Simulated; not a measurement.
# TiC/MgO/NbB2: predicting the conductance of a thicker barrier

How it was computed: unnamed code, plane waves with PAW datasets, PBE. Interfaces are relaxed in a short slab (with D3(BJ) where the barrier is layered), set between ideal electrode layers that go on as semi-infinite leads, and the zero-bias conductance G at 300 K comes from T(E) on a typed mesh. The error is the largest of the program's estimates from energy step, mesh, the leads' potential steps and neutrality; its separate bound for narrow resonances between the energies solved isn't counted and can be far larger. The lower electrode is TiC (rock salt 111), the upper NbB2 (AlB2 0001) and the barrier MgO (rock salt 111), on a net of side 3.062 Å; d is the distance between the electrodes' last planes.

The runs shown:

```
planes in the barrier  d (Å)  G (S/m²)  error (%)  lead step (meV)
                    5  10.27   1.34e11         28                5
                    7  12.71   2.33e10         38               15
                    9  15.15    4.77e9         33               15
                   11  17.60    1.01e9         32                5
```

Task: A further run has 13 planes, d = 20.04 Å. Fit G ∝ exp(−βd) to the rows shown and predict its conductance.

A: Take y = ln G: 25.62, 23.87, 22.29 and 20.73. The means are d = 13.93 Å and y = 23.13; Σ(Δd Δy) = −19.87 and Σ(Δd)² = 29.84, so the slope is −0.666 Å⁻¹ (β = 0.666 Å⁻¹). At d = 20.04 Å, y = 23.13 − 0.666 × 6.11 = 19.06, or G = 1.90e8 S/m².

Check: The run gave 2.24e8 S/m², with an error estimate of 28 % and a lead step of 15 meV. The prediction is 0.85 times that, too low by 15 %. That lies within the runs' own error estimates, carried through the fit.

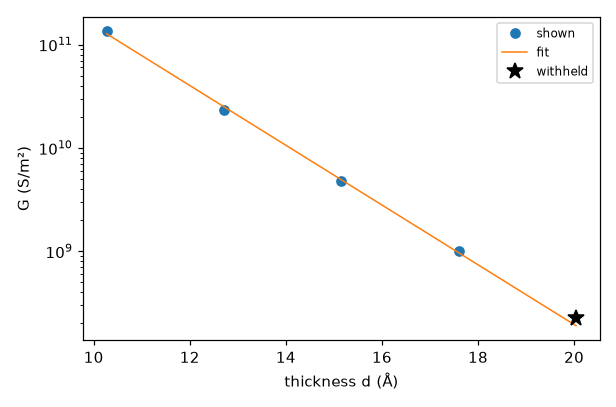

Fit and withheld run.

Caveats: The interfaces are ideal, one cell wide, strained to a common net and relaxed from one registry with their symmetry kept. PBE's gaps are too small, so true decay constants are likely larger where the Fermi level lies deep in a gap. No spin-orbit coupling, phonons, disorder or image charges enter. The rows shown are chosen by tests on error estimates (under 100 to 120 %), lead steps (under 150 meV, though the program warns over 25), intact interfaces and, for fits, a steady trend in the rows shown; the data set holds 414 series of this kind, and not all pass.

Wall times in the study that this comes from, which may hold more runs than are used here (PBE, cutoff 420 eV), all on 4 threads of Arm Neoverse V2, shared host:

| run | formula | atoms | k-mesh | wall time |
| --- | --- | --- | --- | --- |
| cell relaxation | TiC | 6 | 12×12×4 | 5.8 s |
| cell relaxation | NbB2 | 3 | 12×12×9 | 2.8 s |
| relaxation of atoms | Mg4Ti2Nb2B4C2O3 | 17 | 8×8×1 | 39 s |
| SCF and transmission | Mg3Ti8Nb8B14C7O2 | 42 | 12×12×1 | 3.1 min |
| SCF and transmission | Mg4Ti8Nb8B14C7O3 | 44 | 12×12×1 | 3.3 min |
| SCF and transmission | Mg5Ti8Nb8B14C7O4 | 46 | 12×12×1 | 3.8 min |
| SCF and transmission | Mg6Ti8Nb8B14C7O5 | 48 | 12×12×1 | 4.5 min |
| SCF and transmission | Mg7Ti8Nb8B14C7O6 | 50 | 12×12×1 | 4.8 min |

[Logs are printed without paths, hosts, clocks, repeated set-up lines and the standing remarks that a program may print on its own settings, such as how far it seeks lower states.]
